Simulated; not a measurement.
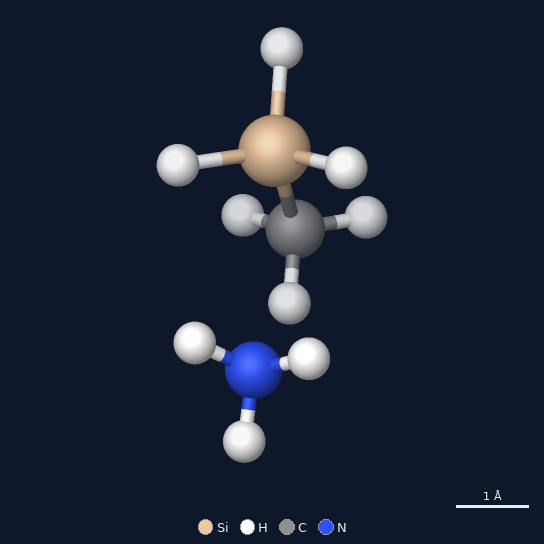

Figure made from data computed with an electronic-structure code.

The picture shows a molecular structure as a ball-and-stick model.

Count the atoms of each element.

CH₉NSi, 12 atoms: 1 carbon, 9 hydrogen, 1 nitrogen and 1 silicon. Judged by distances it falls into 2 fragments: CH6Si, NH3.

Count the bonded pairs by element.

3 Si–H, 3 N–H, 3 C–H, 1 C–Si. Sticks follow a distance rule.

The PBE0-D4/def2-TZVP run behind this (12 atoms in its input) took 70 s of wall time on 4 threads of Arm Neoverse V1. The host was shared, so the time is rough. The program was a development build.
